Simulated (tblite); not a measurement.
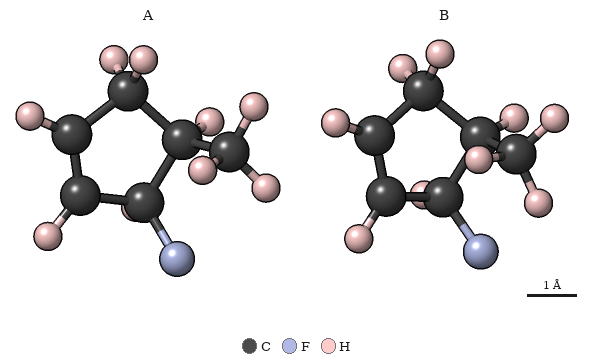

Two geometries of C6H9F, drawn at one scale. One is the start of a relaxation, the other its converged end. A ball-and-stick model, seen at a tilt.

Level of theory: GFN2-xTB geometry optimisation, gas phase (tblite). 

### Which of the two is the end point?

Structure A is the relaxed one. An H atom moves most after the best rigid fit: 0.60 Å. By element the largest moves are H 0.60 Å, F 0.35 Å, C 0.23 Å. Some distances before and after: C–C 1.501 → 1.545 Å, C–F 1.363 → 1.381 Å, C–H 1.092 → 1.076 Å, C–C 1.530 → 1.542 Å. Among the angles between lasting bonds that change: C–C–H 127.8° → 121.7°, F–C–H 110.9° → 105.0°, C–C–H 105.9° → 110.6°. After 44 geometry steps the energy has fallen by 35.5 kJ/mol.

Time and hardware: the GFN2-xTB geometry optimisation behind this (16 atoms in its input) took 0.18 s of wall time on one thread of Arm Neoverse V2, with a peak memory of 0.18 GiB. The host was shared with other jobs, which can slow a run.
